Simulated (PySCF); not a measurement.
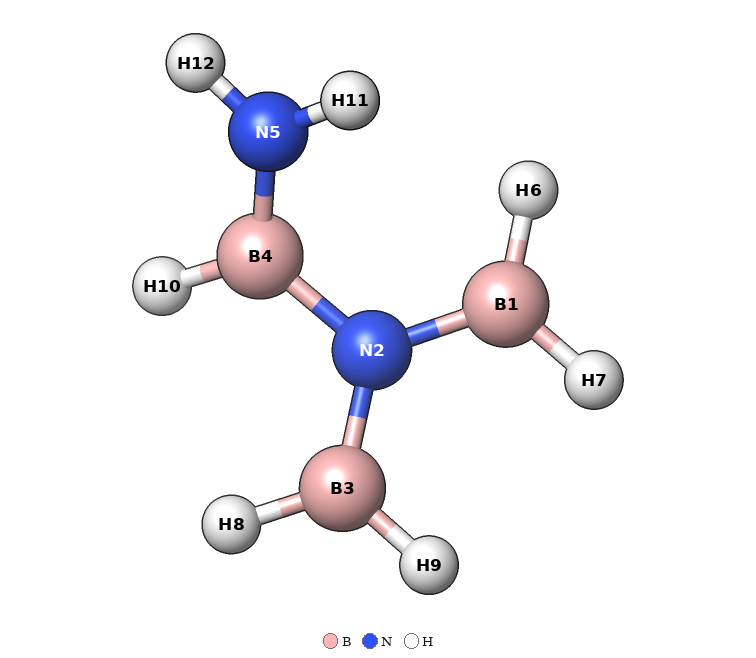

The computed structure is the end point of a GFN2-xTB optimisation. No frequency run is at hand to confirm it as a minimum. Level of theory: delta-SCF UKS SCAN, pcX-2 on the ionised atom, pcseg-1 elsewhere, spin-free X2C (PySCF 2.14.0).

Give the core-electron binding energies (to vacuum) of B1 1s, N2 1s, B4 1s, N5 1s.

| atom | level | binding energy (eV) |
| --- | --- | --- |
| B1 | 1s | 195.8 |
| N2 | 1s | 404.7 |
| B4 | 1s | 196.2 |
| N5 | 1s | 405.4 |

The geometry is semi-empirical. Around B such bond lengths and angles can be off by a tenth of an ångström or more and by several degrees, and values that hang on the shape move with them.

Cost: the PySCF run behind this (12 atoms in its input) needed 80 s of wall time on one thread of Intel Xeon at 2.5 GHz, with a peak memory of 0.48 GiB. The host was shared with other jobs, which can slow a run.
